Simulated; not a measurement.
Molecular dynamics of WH₄ClF (part 1 of 3)

WH₄ClF, computed with RKS PBE0/def2-mTZVP.

It belongs to a series of runs on one base structure; here: dynamics from the start. Figures and captions count atoms from 1; the log counts them from 0 in places.

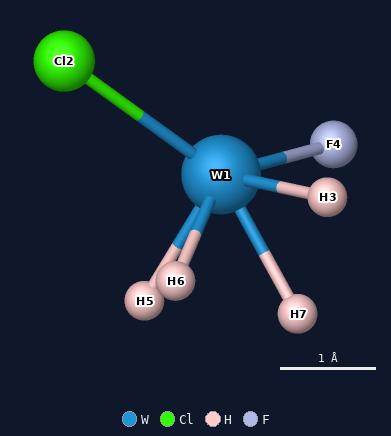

Figure 1. The structure as given in the input (ball-and-stick view, seen at a tilt; atoms are numbered from 1 in the order of the input). Sticks mark near contacts. Bond lengths as drawn: Cl–W 2.28 Å, F–W 1.88 Å and H–W 1.67 to 1.68 Å.

**Input**
```yaml
crystal:
  periodic: [false, false, false]
  atoms:
    - { symbol: W, position_ang: [0.0, 0.355283, 0.357854] }
    - { symbol: Cl, position_ang: [0.0, -0.445758, 2.490801] }
    - { symbol: H, position_ang: [1.440546, -0.218986, -0.273737] }
    - { symbol: F, position_ang: [0.0, 2.067023, -0.419497] }
    - { symbol: H, position_ang: [-1.440546, -0.218986, -0.273737] }
    - { symbol: H, position_ang: [0.0, -1.298586, 0.037269] }
    - { symbol: H, position_ang: [0.0, -0.109989, -1.248953] }
basis:
  gaussian: { orbitals: def2-mTZVP }
hamiltonian:
  xc: pbe0
md:
  timestep: 0.5
  n_steps: 100
  ensemble: nvt_langevin
  temperature: 700.0
  initial_velocities: maxwell_boltzmann
  seed: 927433
  friction: 0.005
```

Launched with:
```bash
dft run input.yaml --threads 1 --pin off --max-ram 2048MiB --backend cpu --events-out ev --progress --plain --runs-dir out
```

**Log**
```
Engine: dft, aarch64-unknown-linux-gnu
Functional definition: PBE0
  parameter a = 0.25
  parameter kappa = 0.804
  parameter beta = 0.06672455060314922
  exchange = (1 - a)*pbe_x(kappa = kappa, mu = beta*pi^2/3) + a*exact_x
  correlation = pbe_c(beta = beta)
967 factors; integrals over basis functions are off by at most 2.6e-4 eV
mean field evaluation 1: about -17122.1785 eV, gradient 3.6e1 eV
mean field evaluation 2: about -17111.1501 eV, gradient 9.1e1 eV
mean field evaluation 4: about -17124.5598 eV, gradient 2.6e0 eV
mean field evaluation 8: about -17124.6410 eV, gradient 1.0e-1 eV
mean field evaluation 16: about -17124.6410 eV, gradient 3.2e-5 eV
mean field -17124.64101427 eV, -629.3189497760 hartree, gradient 3.2e-5 eV, S^2 0.000000; 0 other end points of the search recorded, 0 dependent functions left out
the calculation of the forces begins
reference -17124.64104503 eV, -629.3189509061 hartree; 22, 22 occupied and 67, 67 virtual orbitals, 967 factors
md step     0: t =     0.00 fs  T =   600.0 K  F+E_penalty+E_count = -17124.64101427 eV  E_kin = 0.542892 eV  (30 SCF iters)
these checks for a lower state are left out or cut short: starts, cluster_reference, orbital_swaps, neighbouring_geometries, increment
967 factors; integrals over basis functions are off by at most 2.6e-4 eV
mean field -17124.63140208 eV, -629.3185965344 hartree, gradient 1.4e-5 eV, S^2 0.000000; 0 other end points of the search recorded, 0 dependent functions left out
the calculation of the forces begins
reference -17124.63143289 eV, -629.3185976666 hartree; 22, 22 occupied and 67, 67 virtual orbitals, 967 factors
md step     1: t =     0.50 fs  T =   588.0 K  F+E_penalty+E_count = -17124.63140208 eV  E_kin = 0.532071 eV  (35 SCF iters)
[... from here on the SCF iterations and repeated set-up lines of each step are left out, up to the last step ...]
md step     2: t =     1.00 fs  T =   601.1 K  F+E_penalty+E_count = -17124.60378092 eV  E_kin = 0.543932 eV  (35 SCF iters)
md step     3: t =     1.50 fs  T =   592.4 K  F+E_penalty+E_count = -17124.56136337 eV  E_kin = 0.535991 eV  (35 SCF iters)
md step     4: t =     2.00 fs  T =   534.3 K  F+E_penalty+E_count = -17124.51077224 eV  E_kin = 0.483431 eV  (35 SCF iters)
md step     5: t =     2.50 fs  T =   459.1 K  F+E_penalty+E_count = -17124.45977175 eV  E_kin = 0.415441 eV  (35 SCF iters)
md step     6: t =     3.00 fs  T =   405.9 K  F+E_penalty+E_count = -17124.41255860 eV  E_kin = 0.367236 eV  (36 SCF iters)
md step     7: t =     3.50 fs  T =   357.5 K  F+E_penalty+E_count = -17124.37143570 eV  E_kin = 0.323433 eV  (36 SCF iters)
md step     8: t =     4.00 fs  T =   319.9 K  F+E_penalty+E_count = -17124.33839982 eV  E_kin = 0.289441 eV  (37 SCF iters)
md step     9: t =     4.50 fs  T =   325.0 K  F+E_penalty+E_count = -17124.31528058 eV  E_kin = 0.294108 eV  (37 SCF iters)
md step    10: t =     5.00 fs  T =   303.8 K  F+E_penalty+E_count = -17124.30426405 eV  E_kin = 0.274907 eV  (37 SCF iters)
md step    11: t =     5.50 fs  T =   311.5 K  F+E_penalty+E_count = -17124.30532448 eV  E_kin = 0.281831 eV  (36 SCF iters)
md step    12: t =     6.00 fs  T =   328.3 K  F+E_penalty+E_count = -17124.31643837 eV  E_kin = 0.297025 eV  (35 SCF iters)
md step    13: t =     6.50 fs  T =   332.2 K  F+E_penalty+E_count = -17124.33480834 eV  E_kin = 0.300607 eV  (35 SCF iters)
md step    14: t =     7.00 fs  T =   343.6 K  F+E_penalty+E_count = -17124.35707323 eV  E_kin = 0.310878 eV  (35 SCF iters)
md step    15: t =     7.50 fs  T =   375.0 K  F+E_penalty+E_count = -17124.37893918 eV  E_kin = 0.339302 eV  (35 SCF iters)
md step    16: t =     8.00 fs  T =   361.1 K  F+E_penalty+E_count = -17124.39524094 eV  E_kin = 0.326731 eV  (35 SCF iters)
md step    17: t =     8.50 fs  T =   359.4 K  F+E_penalty+E_count = -17124.40269845 eV  E_kin = 0.325154 eV  (29 SCF iters)
md step    18: t =     9.00 fs  T =   359.1 K  F+E_penalty+E_count = -17124.40023224 eV  E_kin = 0.324932 eV  (35 SCF iters)
md step    19: t =     9.50 fs  T =   320.0 K  F+E_penalty+E_count = -17124.38730055 eV  E_kin = 0.289574 eV  (34 SCF iters)
md step    20: t =    10.00 fs  T =   307.1 K  F+E_penalty+E_count = -17124.36559277 eV  E_kin = 0.277843 eV  (34 SCF iters)
md step    21: t =    10.50 fs  T =   278.6 K  F+E_penalty+E_count = -17124.33990270 eV  E_kin = 0.252103 eV  (34 SCF iters)
md step    22: t =    11.00 fs  T =   248.5 K  F+E_penalty+E_count = -17124.31547019 eV  E_kin = 0.224851 eV  (34 SCF iters)
md step    23: t =    11.50 fs  T =   232.6 K  F+E_penalty+E_count = -17124.29750163 eV  E_kin = 0.210432 eV  (36 SCF iters)
md step    24: t =    12.00 fs  T =   246.5 K  F+E_penalty+E_count = -17124.29159521 eV  E_kin = 0.223077 eV  (36 SCF iters)
md step    25: t =    12.50 fs  T =   263.4 K  F+E_penalty+E_count = -17124.30070967 eV  E_kin = 0.238322 eV  (36 SCF iters)
md step    26: t =    13.00 fs  T =   268.2 K  F+E_penalty+E_count = -17124.32381989 eV  E_kin = 0.242656 eV  (35 SCF iters)
md step    27: t =    13.50 fs  T =   321.0 K  F+E_penalty+E_count = -17124.35962980 eV  E_kin = 0.290436 eV  (35 SCF iters)
md step    28: t =    14.00 fs  T =   369.3 K  F+E_penalty+E_count = -17124.40174387 eV  E_kin = 0.334178 eV  (34 SCF iters)
md step    29: t =    14.50 fs  T =   411.3 K  F+E_penalty+E_count = -17124.44311136 eV  E_kin = 0.372188 eV  (34 SCF iters)
md step    30: t =    15.00 fs  T =   458.3 K  F+E_penalty+E_count = -17124.47980820 eV  E_kin = 0.414649 eV  (34 SCF iters)
md step    31: t =    15.50 fs  T =   477.6 K  F+E_penalty+E_count = -17124.50627718 eV  E_kin = 0.432160 eV  (34 SCF iters)
md step    32: t =    16.00 fs  T =   502.9 K  F+E_penalty+E_count = -17124.51909451 eV  E_kin = 0.455069 eV  (34 SCF iters)
md step    33: t =    16.50 fs  T =   465.6 K  F+E_penalty+E_count = -17124.51788904 eV  E_kin = 0.421301 eV  (34 SCF iters)
md step    34: t =    17.00 fs  T =   457.0 K  F+E_penalty+E_count = -17124.50525427 eV  E_kin = 0.413532 eV  (29 SCF iters)
md step    35: t =    17.50 fs  T =   435.6 K  F+E_penalty+E_count = -17124.48401445 eV  E_kin = 0.394156 eV  (34 SCF iters)
md step    36: t =    18.00 fs  T =   408.8 K  F+E_penalty+E_count = -17124.45734212 eV  E_kin = 0.369925 eV  (34 SCF iters)
md step    37: t =    18.50 fs  T =   377.6 K  F+E_penalty+E_count = -17124.42896144 eV  E_kin = 0.341655 eV  (34 SCF iters)
md step    38: t =    19.00 fs  T =   367.3 K  F+E_penalty+E_count = -17124.40168518 eV  E_kin = 0.332354 eV  (34 SCF iters)
md step    39: t =    19.50 fs  T =   355.3 K  F+E_penalty+E_count = -17124.37733684 eV  E_kin = 0.321460 eV  (34 SCF iters)
md step    40: t =    20.00 fs  T =   344.6 K  F+E_penalty+E_count = -17124.35722207 eV  E_kin = 0.311814 eV  (34 SCF iters)
md step    41: t =    20.50 fs  T =   309.6 K  F+E_penalty+E_count = -17124.34220720 eV  E_kin = 0.280175 eV  (34 SCF iters)
md step    42: t =    21.00 fs  T =   313.3 K  F+E_penalty+E_count = -17124.33526613 eV  E_kin = 0.283476 eV  (34 SCF iters)
md step    43: t =    21.50 fs  T =   312.7 K  F+E_penalty+E_count = -17124.33597138 eV  E_kin = 0.282902 eV  (34 SCF iters)
md step    44: t =    22.00 fs  T =   351.2 K  F+E_penalty+E_count = -17124.34133863 eV  E_kin = 0.317738 eV  (34 SCF iters)
md step    45: t =    22.50 fs  T =   381.0 K  F+E_penalty+E_count = -17124.34869712 eV  E_kin = 0.344776 eV  (34 SCF iters)
md step    46: t =    23.00 fs  T =   387.1 K  F+E_penalty+E_count = -17124.35682773 eV  E_kin = 0.350213 eV  (34 SCF iters)
md step    47: t =    23.50 fs  T =   377.9 K  F+E_penalty+E_count = -17124.36389858 eV  E_kin = 0.341912 eV  (34 SCF iters)
md step    48: t =    24.00 fs  T =   385.8 K  F+E_penalty+E_count = -17124.36756592 eV  E_kin = 0.349081 eV  (34 SCF iters)
md step    49: t =    24.50 fs  T =   416.3 K  F+E_penalty+E_count = -17124.36666517 eV  E_kin = 0.376652 eV  (34 SCF iters)
md step    50: t =    25.00 fs  T =   388.2 K  F+E_penalty+E_count = -17124.35930698 eV  E_kin = 0.351223 eV  (34 SCF iters)
md step    51: t =    25.50 fs  T =   375.3 K  F+E_penalty+E_count = -17124.34553624 eV  E_kin = 0.339603 eV  (34 SCF iters)
md step    52: t =    26.00 fs  T =   397.8 K  F+E_penalty+E_count = -17124.32625869 eV  E_kin = 0.359939 eV  (29 SCF iters)
md step    53: t =    26.50 fs  T =   373.9 K  F+E_penalty+E_count = -17124.30237204 eV  E_kin = 0.338337 eV  (34 SCF iters)
md step    54: t =    27.00 fs  T =   339.0 K  F+E_penalty+E_count = -17124.27824560 eV  E_kin = 0.306704 eV  (34 SCF iters)
md step    55: t =    27.50 fs  T =   330.8 K  F+E_penalty+E_count = -17124.25958765 eV  E_kin = 0.299271 eV  (34 SCF iters)
md step    56: t =    28.00 fs  T =   339.1 K  F+E_penalty+E_count = -17124.25039736 eV  E_kin = 0.306866 eV  (34 SCF iters)
md step    57: t =    28.50 fs  T =   335.1 K  F+E_penalty+E_count = -17124.25330186 eV  E_kin = 0.303247 eV  (34 SCF iters)
md step    58: t =    29.00 fs  T =   344.4 K  F+E_penalty+E_count = -17124.26904863 eV  E_kin = 0.311583 eV  (34 SCF iters)
md step    59: t =    29.50 fs  T =   356.0 K  F+E_penalty+E_count = -17124.29532871 eV  E_kin = 0.322118 eV  (34 SCF iters)
md step    60: t =    30.00 fs  T =   380.1 K  F+E_penalty+E_count = -17124.32791075 eV  E_kin = 0.343955 eV  (34 SCF iters)
md step    61: t =    30.50 fs  T =   443.3 K  F+E_penalty+E_count = -17124.36301523 eV  E_kin = 0.401096 eV  (34 SCF iters)
md step    62: t =    31.00 fs  T =   485.7 K  F+E_penalty+E_count = -17124.39450716 eV  E_kin = 0.439494 eV  (34 SCF iters)
md step    63: t =    31.50 fs  T =   522.6 K  F+E_penalty+E_count = -17124.41786997 eV  E_kin = 0.472875 eV  (34 SCF iters)
md step    64: t =    32.00 fs  T =   526.9 K  F+E_penalty+E_count = -17124.43071244 eV  E_kin = 0.476767 eV  (34 SCF iters)
md step    65: t =    32.50 fs  T =   532.6 K  F+E_penalty+E_count = -17124.43236416 eV  E_kin = 0.481891 eV  (34 SCF iters)
md step    66: t =    33.00 fs  T =   559.4 K  F+E_penalty+E_count = -17124.42191703 eV  E_kin = 0.506132 eV  (34 SCF iters)
md step    67: t =    33.50 fs  T =   580.3 K  F+E_penalty+E_count = -17124.39819264 eV  E_kin = 0.525061 eV  (35 SCF iters)
md step    68: t =    34.00 fs  T =   520.6 K  F+E_penalty+E_count = -17124.36573786 eV  E_kin = 0.471021 eV  (36 SCF iters)
md step    69: t =    34.50 fs  T =   477.5 K  F+E_penalty+E_count = -17124.33234589 eV  E_kin = 0.432091 eV  (30 SCF iters)
md step    70: t =    35.00 fs  T =   440.6 K  F+E_penalty+E_count = -17124.30061678 eV  E_kin = 0.398684 eV  (34 SCF iters)
md step    71: t =    35.50 fs  T =   399.9 K  F+E_penalty+E_count = -17124.27204103 eV  E_kin = 0.361861 eV  (34 SCF iters)
md step    72: t =    36.00 fs  T =   371.9 K  F+E_penalty+E_count = -17124.25002568 eV  E_kin = 0.336500 eV  (34 SCF iters)
md step    73: t =    36.50 fs  T =   340.8 K  F+E_penalty+E_count = -17124.23457310 eV  E_kin = 0.308362 eV  (35 SCF iters)
md step    74: t =    37.00 fs  T =   296.6 K  F+E_penalty+E_count = -17124.22491720 eV  E_kin = 0.268396 eV  (35 SCF iters)
md step    75: t =    37.50 fs  T =   291.2 K  F+E_penalty+E_count = -17124.22263666 eV  E_kin = 0.263484 eV  (35 SCF iters)
md step    76: t =    38.00 fs  T =   291.9 K  F+E_penalty+E_count = -17124.22591996 eV  E_kin = 0.264105 eV  (34 SCF iters)
md step    77: t =    38.50 fs  T =   296.5 K  F+E_penalty+E_count = -17124.23319257 eV  E_kin = 0.268289 eV  (34 SCF iters)
md step    78: t =    39.00 fs  T =   305.3 K  F+E_penalty+E_count = -17124.24362305 eV  E_kin = 0.276223 eV  (35 SCF iters)
md step    79: t =    39.50 fs  T =   323.3 K  F+E_penalty+E_count = -17124.25541216 eV  E_kin = 0.292561 eV  (34 SCF iters)
md step    80: t =    40.00 fs  T =   304.5 K  F+E_penalty+E_count = -17124.26516537 eV  E_kin = 0.275492 eV  (34 SCF iters)
md step    81: t =    40.50 fs  T =   300.6 K  F+E_penalty+E_count = -17124.26870995 eV  E_kin = 0.272012 eV  (34 SCF iters)
md step    82: t =    41.00 fs  T =   316.3 K  F+E_penalty+E_count = -17124.26418418 eV  E_kin = 0.286166 eV  (34 SCF iters)
md step    83: t =    41.50 fs  T =   299.4 K  F+E_penalty+E_count = -17124.25118423 eV  E_kin = 0.270924 eV  (35 SCF iters)
md step    84: t =    42.00 fs  T =   293.6 K  F+E_penalty+E_count = -17124.23026104 eV  E_kin = 0.265657 eV  (34 SCF iters)
md step    85: t =    42.50 fs  T =   281.0 K  F+E_penalty+E_count = -17124.20452377 eV  E_kin = 0.254271 eV  (35 SCF iters)
md step    86: t =    43.00 fs  T =   253.1 K  F+E_penalty+E_count = -17124.17976402 eV  E_kin = 0.228990 eV  (35 SCF iters)
md step    87: t =    43.50 fs  T =   236.0 K  F+E_penalty+E_count = -17124.16216682 eV  E_kin = 0.213533 eV  (29 SCF iters)
md step    88: t =    44.00 fs  T =   226.9 K  F+E_penalty+E_count = -17124.15658334 eV  E_kin = 0.205263 eV  (37 SCF iters)
md step    89: t =    44.50 fs  T =   223.5 K  F+E_penalty+E_count = -17124.16772177 eV  E_kin = 0.202208 eV  (36 SCF iters)
md step    90: t =    45.00 fs  T =   243.9 K  F+E_penalty+E_count = -17124.19625927 eV  E_kin = 0.220643 eV  (34 SCF iters)
md step    91: t =    45.50 fs  T =   292.3 K  F+E_penalty+E_count = -17124.23592346 eV  E_kin = 0.264520 eV  (35 SCF iters)
md step    92: t =    46.00 fs  T =   349.4 K  F+E_penalty+E_count = -17124.27984426 eV  E_kin = 0.316118 eV  (34 SCF iters)
md step    93: t =    46.50 fs  T =   386.2 K  F+E_penalty+E_count = -17124.32325238 eV  E_kin = 0.349410 eV  (35 SCF iters)
md step    94: t =    47.00 fs  T =   435.4 K  F+E_penalty+E_count = -17124.36167278 eV  E_kin = 0.393938 eV  (35 SCF iters)
md step    95: t =    47.50 fs  T =   469.3 K  F+E_penalty+E_count = -17124.38969446 eV  E_kin = 0.424601 eV  (35 SCF iters)
md step    96: t =    48.00 fs  T =   481.2 K  F+E_penalty+E_count = -17124.40434918 eV  E_kin = 0.435436 eV  (35 SCF iters)
md step    97: t =    48.50 fs  T =   478.5 K  F+E_penalty+E_count = -17124.40496418 eV  E_kin = 0.432945 eV  (36 SCF iters)
md step    98: t =    49.00 fs  T =   440.0 K  F+E_penalty+E_count = -17124.39317823 eV  E_kin = 0.398160 eV  (37 SCF iters)
md step    99: t =    49.50 fs  T =   426.5 K  F+E_penalty+E_count = -17124.37325130 eV  E_kin = 0.385862 eV  (37 SCF iters)
these checks for a lower state are left out or cut short: starts, cluster_reference, orbital_swaps, neighbouring_geometries, increment
967 factors; integrals over basis functions are off by at most 2.5e-4 eV
mean field -17124.35047482 eV, -629.3082726479 hartree, gradient 2.6e-5 eV, S^2 0.000000; 0 other end points of the search recorded, 0 dependent functions left out
the calculation of the forces begins
reference -17124.35050562 eV, -629.3082737798 hartree; 22, 22 occupied and 67, 67 virtual orbitals, 967 factors
967 factors; integrals over basis functions are off by at most 2.5e-4 eV
mean field -17124.35047482 eV, -629.3082726479 hartree, gradient 2.6e-5 eV, S^2 0.000000; 1 other end points of the search recorded, 0 dependent functions left out
the calculation of the forces begins
reference -17124.35050562 eV, -629.3082737798 hartree; 22, 22 occupied and 67, 67 virtual orbitals, 967 factors
md step   100: t =    50.00 fs  T =   371.6 K  F+E_penalty+E_count = -17124.35047482 eV  E_kin = 0.336231 eV  (31 SCF iters)
```

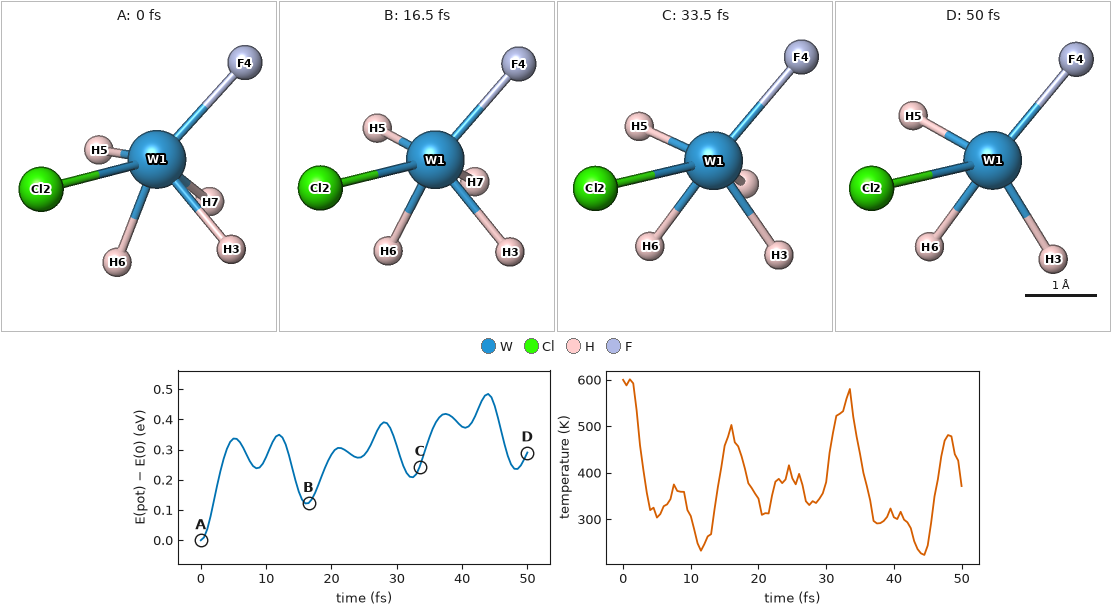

Figure 2. Frames of the molecular dynamics (ball-and-stick, seen at a tilt) above the curves, on which the letters mark them. The trajectory kept here has 101 frames over 50 fs. The temperature starts at 600 K, ranges from 223 to 601 K and averages 374 K over the second half. The potential energy ends 0.291 eV above its first value. After an unweighted best fit of the last frame on the first, the root-mean-square displacement is 0.20 Å.

```
Total energy: -17124.35050562 eV, -629.3082737798 hartree
Atom 0 at     0.048054     0.367819     0.360689 Å, force     0.224252    -0.747654     0.132932 eV/Å
Atom 1 at    -0.121541    -0.499174     2.526985 Å, force     0.268711     0.585566    -0.753272 eV/Å
Atom 2 at     1.288036    -0.369654    -0.517255 Å, force    -0.178796    -0.094050    -0.185564 eV/Å
Atom 3 at    -0.166784     2.095588    -0.362293 Å, force    -0.068301    -0.205369     0.011999 eV/Å
Atom 4 at    -1.515537     0.002494     0.199798 Å, force    -0.895989    -0.523906    -0.194653 eV/Å
Atom 5 at    -0.141189    -1.294919     0.098006 Å, force    -0.315302     0.211066    -0.011969 eV/Å
Atom 6 at    -0.623541    -0.196798    -1.178212 Å, force     0.965425     0.774348     1.000528 eV/Å
Dipole moment:     0.203112     0.129505     0.106694 e Å
```

**Trajectory as extended XYZ (Å, eV, eV/Å), 61 of the 101 frames kept, from step=0 to step=100**
```
7
Properties=species:S:1:pos:R:3:forces:R:3 step=0 time_fs=0.0 energy=-17124.64101 temperature=600.0
W     0.0000    0.3553    0.3579    0.0000   0.0076  -0.0027
Cl    0.0000   -0.4458    2.4908    0.0000  -0.0006   0.0010
H     1.4405   -0.2190   -0.2737   -0.0003   0.0006  -0.0002
F     0.0000    2.0670   -0.4195    0.0000  -0.0023   0.0014
H    -1.4405   -0.2190   -0.2737    0.0003   0.0006  -0.0002
H     0.0000   -1.2986    0.0373    0.0000  -0.0050  -0.0010
H     0.0000   -0.1100   -1.2490    0.0000  -0.0008   0.0017
7
Properties=species:S:1:pos:R:3:forces:R:3 step=2 time_fs=1.0 energy=-17124.60378 temperature=601.1
W     0.0013    0.3560    0.3577   -0.0715  -0.6033  -0.3782
Cl   -0.0009   -0.4467    2.4883    0.0026   0.0213   0.0112
H     1.4276   -0.1979   -0.2699    0.2794  -0.1863  -0.1974
F    -0.0079    2.0620   -0.4129    0.0146   0.1541  -0.0169
H    -1.4522   -0.1716   -0.2469   -0.1483  -0.1925  -0.1957
H    -0.0017   -1.3349    0.0158   -0.0233   0.5647   0.1909
H     0.0043   -0.1266   -1.2865   -0.0534   0.2419   0.5860
```

Time and hardware: the PBE0/def2-mTZVP dynamics run behind this (7 atoms in its input) took 7.8 min of wall time on one thread of Arm Neoverse V1, with a peak memory of 0.17 GiB. The host was shared with other jobs. The program was a development build.
